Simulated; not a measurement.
Li2P3: single-point calculation

The run: single-point calculation of Li2P3 (P-3m1, 5 atoms in the cell). Method and program: DFT PBE, scalar-relativistic, plane waves, PAW, no spin polarisation.

The structure was built on a prototype by a generator; it need not be a known phase. It belongs to a series of runs on one base structure; here: A-type sesquioxide type (P-3m1, No. 164). Figures and captions count atoms from 1; the log counts them from 0 in places.

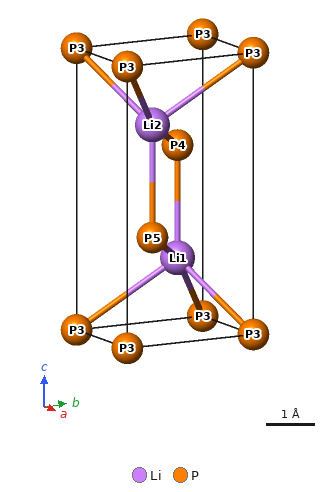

**Figure 1.** The structure as given in the input (ball-and-stick view of the cell of the calculation, seen slightly off an axis; atoms are numbered from 1 in the order of the input). Near neighbours in the crystal (not all of them lie inside the picture): Li has 7 P at 2.29 to 2.63 Å; P has 6 Li at 2.63 Å; P has 4 Li at 2.29 to 2.37 Å.

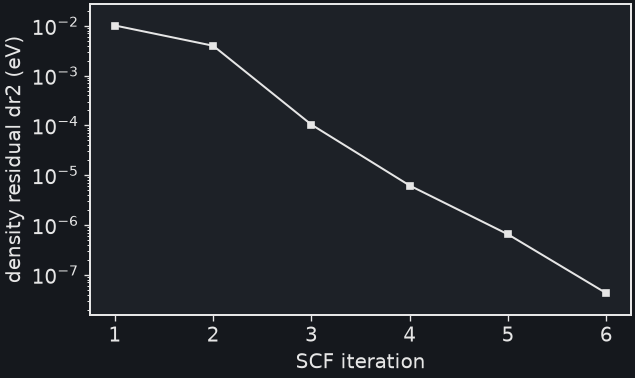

**Figure 2.** Convergence of the self-consistent field: density residual dr2 against the SCF iteration. The residual falls at every step.

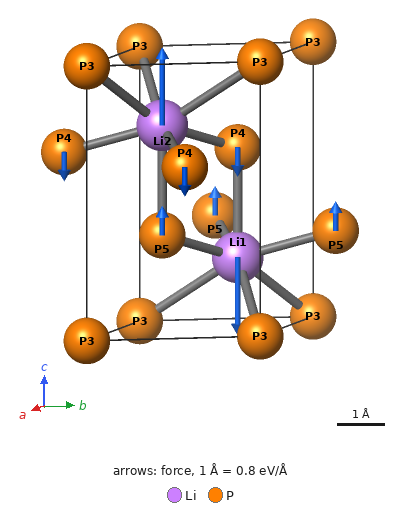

**Figure 3.** Forces on the atoms as blue arrows (ball-and-stick view of the cell of the calculation, seen slightly off an axis; bonded neighbours outside the cell are drawn too; atoms are numbered from 1 in the order of the input). The largest act on Li1, Li2 (1.35 eV/Å); P4, P5 (0.51 eV/Å). The geometry is not a stationary point of this energy.

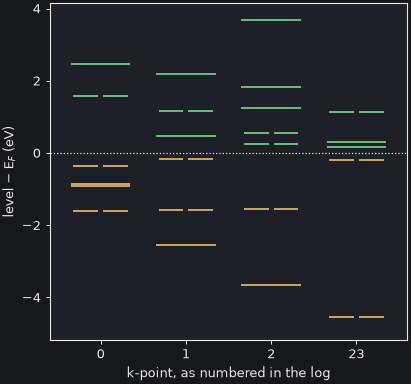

**Figure 4.** Kohn–Sham levels near the Fermi level (dotted) at the few k-points that the log prints; levels within 0.02 eV of each other stand side by side. The system is metallic on the full mesh.

These pictures come from the run below.

Input file:
```yaml
crystal:
  lattice:
    - [3.8053296986, 0.0, 0.0]
    - [-1.9026648493, 3.2955121888, 0.0]
    - [0.0, 0.0, 5.9204748865]
  atoms:
    - { symbol: Li, position: [0.3333333333, 0.6666666667, 0.245] }
    - { symbol: Li, position: [0.6666666667, 0.3333333333, 0.755] }
    - { symbol: P, position: [0.0, 0.0, 0.0] }
    - { symbol: P, position: [0.3333333333, 0.6666666667, 0.645] }
    - { symbol: P, position: [0.6666666667, 0.3333333333, 0.355] }
basis:
  ecutwfc: 420
kpoints:
  mp_grid: { grid: [6, 6, 4] }
hamiltonian:
  xc: pbe
scf:
  occupations: { method: gaussian, width: 0.1 }
  lower_state_search: "off"
output:
  forces: true
  stress: true
  eigenvalues: true
```

Run as:
```bash
dft run input.yaml --threads 1 --pin off --max-ram 2560MiB --backend cpu --events-out ev --progress --plain --runs-dir out
```

Output:
```
Engine: dft, x86_64-unknown-linux-gnu
Pseudopotentials: kind: paw
Pseudopotential: Li, paw, valence charge 3, recommended cutoff 420 eV (normal), Li.paw
Pseudopotential: P, paw, valence charge 5, recommended cutoff 420 eV (normal), P.paw
Functional definition: PBE
  parameter kappa = 0.804
  parameter beta = 0.06672455060314922
  exchange = pbe_x(kappa = kappa, mu = beta*pi^2/3)
  correlation = pbe_c(beta = beta)
Crystal: 5 atoms, lattice volume = 74.246 Å³
Basis set: ecut = 420 eV, 1459 PW (Γ), exchange–correlation on 54×54×80 points (8 copies of the dense FFT grid, shifted against one another)
Bands: 16, of which v1, the nominal top of the filled ones, is band 11 counted from 1 (10 counted from 0)
Symmetry: 12 space group operations
Space group: P-3m1 (ITA 164), of the structure as read, at distance tolerance 4.2e-5 Å
k-points: 24 of 144
Non-local potential: Li, projectors of the file, l = 0: 3, l = 1: 2, l = 2: 1
Non-local potential: P, projectors of the file, l = 0: 2, l = 1: 2, l = 2: 2
PAW form: soft (Blöchl's): semilocal exchange-correlation on the pseudo side does not see the compensation charge
PAW one-centre angular grid: Li, 110 points (default); XC on 64 Gauss nodes
PAW one-centre angular grid: P, 110 points (default); XC on 64 Gauss nodes
Initial density: superposition of atomic densities (neutral atoms: chi_scale 0, normalization atom), corrected by the library's trained network
Initial wavefunctions: pseudopotential atomic-orbital guess
Functional: x = pbe(κ = 0.804, μ = 0.2195149727645171), c = pbe(β = 0.06672455060314922)
SCF iter   1: F=—  HF=-2675.575073 eV  |F-HF|=—  |Δ(HF+E_count)|=         —  Δρ=2.10e-3  dr2=1.01e-2  ethr=1.77e-3  ⟨swp⟩=6.4  Hψ=2468  notcnv=0
preconditioner: auto → Kerker (q_TF=auto, 2.210 Å⁻¹)  [metal: Δε(μ)=0.097 eV  Ē_g=8.314 eV  σ=0.100 eV  W_gap=0.45  n_scr=22 (ndim 8)  ℏωp=17.8 eV  f_vac=0.000  D(μ)=2.79/eV (n_scr^D=22)]
SCF iter   2: F=—  HF=-2675.573555 eV  |F-HF|=—  |Δ(HF+E_count)|=   1.52e-3  Δρ=1.27e-3  dr2=3.96e-3  ethr=4.79e-5  ⟨swp⟩=1.9  Hψ=640  notcnv=0  defer=2
SCF iter   3: F=—  HF=-2675.573217 eV  |F-HF|=—  |Δ(HF+E_count)|=   3.38e-4  Δρ=2.16e-4  dr2=1.03e-4  ethr=1.89e-5  ⟨swp⟩=1.6  Hψ=406  notcnv=0  defer=2
SCF iter   4: F=—  HF=-2675.573209 eV  |F-HF|=—  |Δ(HF+E_count)|=   7.34e-6  Δρ=8.25e-5  dr2=6.16e-6  ethr=4.89e-7  ⟨swp⟩=2.5  Hψ=507  notcnv=0  defer=2
SCF iter   5: F=—  HF=-2675.573181 eV  |F-HF|=—  |Δ(HF+E_count)|=   2.78e-5  Δρ=2.31e-5  dr2=6.46e-7  ethr=2.94e-8  ⟨swp⟩=2.7  Hψ=624  notcnv=0  defer=2
SCF iter   6: F=-2675.573182 eV  HF=-2675.573182 eV  |F-HF|=1.27e-9  |Δ(HF+E_count)|=   5.62e-8  Δρ=5.46e-6  dr2=4.25e-8  ethr=4.76e-10  ⟨swp⟩=9.9  Hψ=2131  notcnv=0
SCF 1 converged in 6 iterations: F = -2675.573182 eV  dr2 = 4.25e-8
  greatest PAW one-centre occupation: 1.000 electrons in one spin orbital (limit 2), on the Li atom at site 1 (counted from 0), in its partial waves of l = 0
SCF converged after 6 iterations
Free energy (F): -2675.573182 eV
Harris-Foulkes:  -2675.573182 eV  (|F-HF|=1.27e-9)
Internal energy: -2675.559400 eV  (E = F + TS)
E sigma→0 (E₀):  -2675.566291 eV
Entropy (-TS):   -0.013781 eV (-2.756 meV/atom)
Fermi energy:    6.440554 eV
--- Per-component energies (eV) ---
  E_band       = -133.381298
  E_kinetic    = 250.483101
  E_local      = -353.941985  (includes V_loc(G=0)·N_el)
  E_nonlocal   = 36.060975
  E_hartree    = 94.707480
  E_xc         = -203.794675
  E_vxc        = -207.357162  (∫ρ·V_xc dr)
  E_paw        = -1750.109144  (= ΣΔE_a)
  E_vpaw       = -48.039488  (= ΣTr[D̂ρ^β])
  E_aug_tail   = 0.000032  (compensation charges beyond the density's cutoff)
  E_ewald      = -748.965184
  E_smearing   = -0.013781  (= −TS)
  E_closure    = 0.000000  (closes the sum)
  Σ components = -2675.573182   (vs F -2675.573182, Δ=0.00e0)
--- Forces (eV/Å), atoms counted from 1 ---
  atom   1  Li     0.00000000    -0.00000000    -1.34707606
  atom   2  Li     0.00000000     0.00000000     1.34707606
  atom   3  P      0.00000000    -0.00000000     0.00000000
  atom   4  P      0.00000000     0.00000000    -0.50833033
  atom   5  P     -0.00000000    -0.00000000     0.50833033
  max |Σ_I F_I| component: 2.31e-17 eV/Å
--- Stress (GPa, compression-positive) ---
        4.798994       0.000000       0.000000
        0.000000       4.798994      -0.000000
        0.000000      -0.000000      -4.527906
  P = ⅓ Tr σ = 1.6900 GPa (16.900 kbar)
--- Band table (eV; the first three rows and the last of 24) ---
  k-point 0: bands = ["-38.7630", "-38.7598", "-6.2506", "-3.2397", "-2.3795", "4.8435", "4.8435", "5.5265", "5.5722", "6.0677", "6.0677", "8.0180", "8.0180", "8.9032", "11.8152", "12.2140"]
  k-point 1: bands = ["-38.7626", "-38.7602", "-6.0881", "-4.1852", "-1.1695", "3.8925", "4.8649", "4.8649", "6.2600", "6.2600", "6.9124", "7.5989", "7.5989", "8.6196", "10.7311", "11.2079"]
  k-point 2: bands = ["-38.7615", "-38.7612", "-5.8270", "-4.8196", "-0.1505", "2.7947", "4.8868", "4.8868", "6.6859", "6.6859", "6.9803", "6.9803", "7.6751", "8.2580", "10.1275", "10.7834"]
  k-point 23: bands = ["-38.7596", "-38.7596", "-3.5722", "-3.5722", "-2.8706", "1.1670", "1.9077", "1.9077", "6.2483", "6.2483", "6.5931", "6.7559", "7.5607", "7.5607", "13.5423", "13.8352"]
```

Key numbers:

- outcome: converged
- space group (tolerance 0.01 Å): P-3m1 (164)
- electrons treated: 21
- free energy: −2675.5732 eV
- Fermi energy: 6.441 eV
- gap on the k-point mesh: none (metallic)
- pressure: 1.69 GPa
- largest force (length of the vector): 1.347 eV/Å
- hardware: 1 thread of Intel Xeon (Granite Rapids), 192 GiB of memory available, shared host
- wall time: 0.96 s
- peak memory: 0.35 GiB
